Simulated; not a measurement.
```xyz
13

C    -1.3584   -0.8189    1.4401
C    -0.3762   -0.3470    0.4384
N     0.5212   -1.0401   -0.1213
C     1.2414   -0.1482   -1.0213
C     0.5441    1.2145   -0.8638
O    -0.4774    0.9660    0.1128
H    -1.2055   -1.8783    1.6306
H    -2.3748   -0.6505    1.0776
H    -1.2453   -0.2563    2.3696
H     2.2980   -0.1132   -0.7422
H     1.1898   -0.5297   -2.0445
H     0.0642    1.5670   -1.7789
H     1.1992    1.9998   -0.4822
```

Geometry: PBE0-D4/def2-TZVP.

All numbers below come from RKS PBE0-D4/def2-TZVPP.

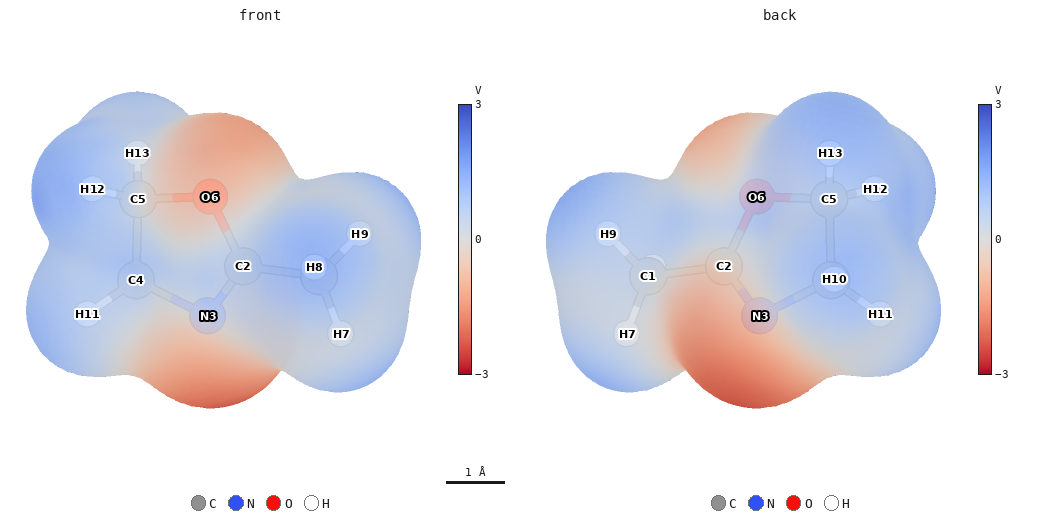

C4H7NO (SMILES CC1=NCCO1). The electrostatic potential painted on the density surface at 0.004 e/bohr³, seen from the front and from behind; the colour scale runs from red (negative) to blue (positive).

Q: Describe the electrostatic potential map.

A: The most negative region (about −2.3 V) lies over N3, the most positive (about +1.4 V) over H8, H9, H12 and H13. N3 is a likely acceptor of a hydrogen bond.

The PBE0-D4/def2-TZVPP single point behind this (13 atoms in its input) took 3 s of wall time on 4 threads of Arm Neoverse V1. Command: `dft run in.yaml --threads 4 --pin off --events-out ev --progress --plain --max-ram 10444MiB`. The host was shared with other jobs. The program was a development build.
